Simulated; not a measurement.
# Relaxing 96GeO₂–4K₂O (mol %) glass with density-functional theory

A 96GeO₂–4K₂O (mol %) glass at 3.62 g/cm³. 81 atoms were held at 4000 K as a melt, then quenched to 300 K at 20 K/ps, with the pair potential of Pedone and co-workers (2006). After that cell and atoms were relaxed with PBE, which took the density from 3.62 to 3.82 g/cm³. The plots compare the cell that the potential left with the relaxed one, as smoothed shares.

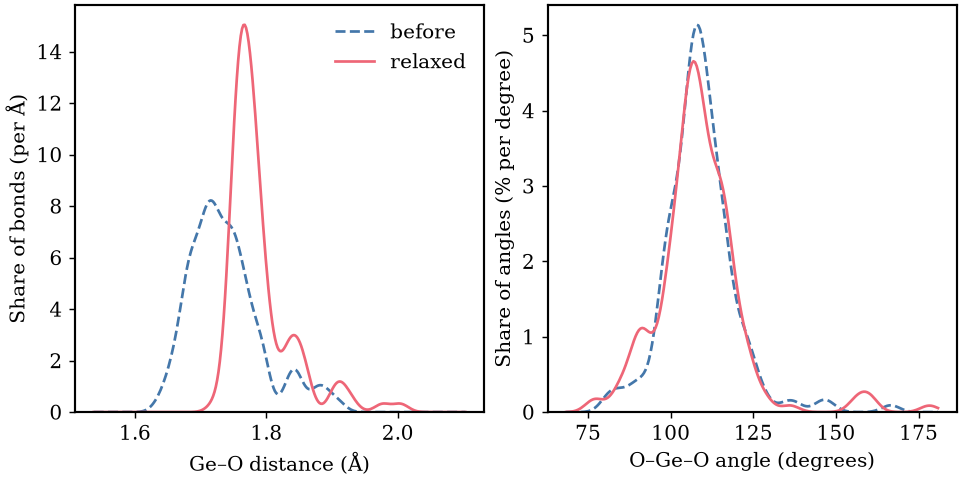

The mean Ge–O bond goes from 1.739 to 1.790 Å, and its spread from 0.056 to 0.049 Å. The O–Ge–O angles average 108.9° before and 108.8° after, with standard deviations of 10.9° and 13.5°. The relaxation frees 138 meV per atom; the start was a snapshot at 300 K, so about 39 meV of it is heat, and part of the first spread is thermal motion. Two of the 26 Ge atoms end with another number of O neighbours.

Unless a measurement is named, the values are calculated.

Run times and hardware (PBE, K2Ge26O53, 81 atoms, k-mesh 1×1×1, cutoff 420 eV), all on 4 threads of Arm Neoverse V1, shared host:

| run | wall time |
| --- | --- |
| SCF | 18 s |
| cell relaxation | 8.6 min |
